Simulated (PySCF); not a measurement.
C5H15NP2Si

Input file:

```
{"job": {"kind": "nmr", "xc": "PBE0", "basis": "pcSseg-1"}, "charge": 0, "multiplicity": 1}
C     -3.178264     0.249199     0.072073
P     -1.469347    -0.073141    -0.552382
N     -1.254054    -0.539077    -2.021471
C     -0.727727    -1.086689     0.815687
C      0.752852    -1.242897     0.498112
P      1.643954     0.372051     0.761739
Si     3.600543    -0.156727    -0.182463
C      0.872044     1.309230    -0.650066
C     -0.613633     1.528227    -0.396717
H     -3.728346    -0.692162     0.082642
H     -3.661604     0.926284    -0.632039
H     -3.181226     0.683248     1.068322
H     -1.703713    -1.408341    -2.272394
H     -1.229093    -2.061713     0.824884
H     -0.875383    -0.608501     1.786082
H      0.863439    -1.562144    -0.544765
H      1.217342    -1.991363     1.148192
H      4.246533    -1.124904     0.703227
H      4.388721     1.071754    -0.260023
H      3.473172    -0.740971    -1.520314
H      0.989440     0.756546    -1.586608
H      1.394947     2.267421    -0.734967
H     -1.041549     2.186682    -1.159077
H     -0.790783     1.957753     0.593348
```

Run with:

```sh
OMP_NUM_THREADS=1 python probes_run.py task.json out
```

Geometry: GFN2-xTB.

Method: PBE0/pcSseg-1, SCF density, gas phase, non-relativistic in PySCF 2.14.0.

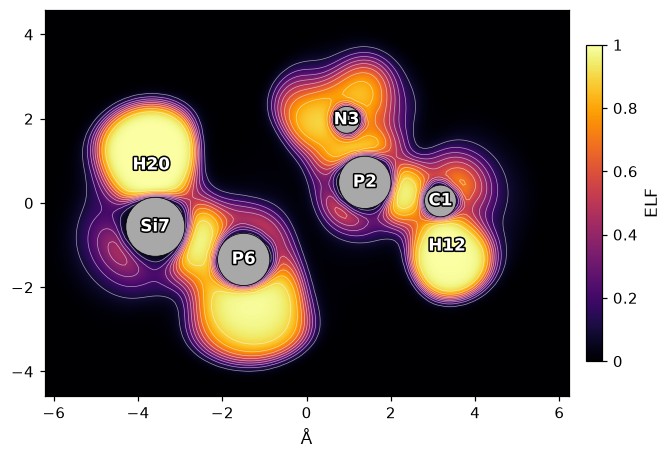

Figure 1. Electron localisation function on the plane of atoms P6, Si7 and H20. Grey discs cover the atomic cores.

Q: What do the fields say about this system?

A: The section cuts through C, P, N, Si and H sites. P–N (1.56 Å): the ELF peaks at about 0.85 between the atoms (a short, strongly polar bond). C–P (1.85 Å): the ELF peaks at about 0.95 between the atoms: a shared electron pair. Si–P (2.24 Å): the ELF peaks at about 0.95 between the atoms, as expected for localised, covalent bonding. C–H (1.09 Å): the ELF climbs to about 1 towards the hydrogen, as it does in any bond to H: a covalent bond by its length. The ELF also peaks beside P6, away from the bonds: lone-pair regions.

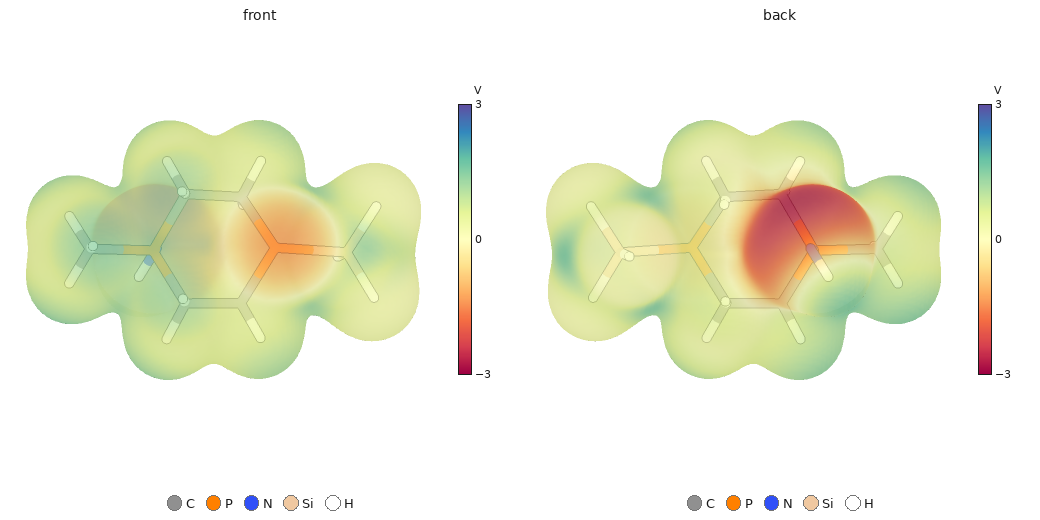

Figure 2. The electrostatic potential painted on the density surface at 0.004 e/bohr³, seen from the front and from behind; red is negative and blue positive.

Q: Which sites attract a positive test charge, and which a negative one?

A: A positive charge is drawn to the negative regions and a negative charge to the positive ones. The most negative region (about −2.6 V) lies over N3, the most positive (about +1.6 V) over P2, Si7 and H13. N3 is a likely acceptor of a hydrogen bond.

Timing: the PBE0/pcSseg-1 NMR shielding run behind this (24 atoms in its input) needed 82 s (wall time) on one thread of Arm Neoverse V1, with a peak memory of 1.1 GiB. The host was shared with other jobs, which can slow a run.
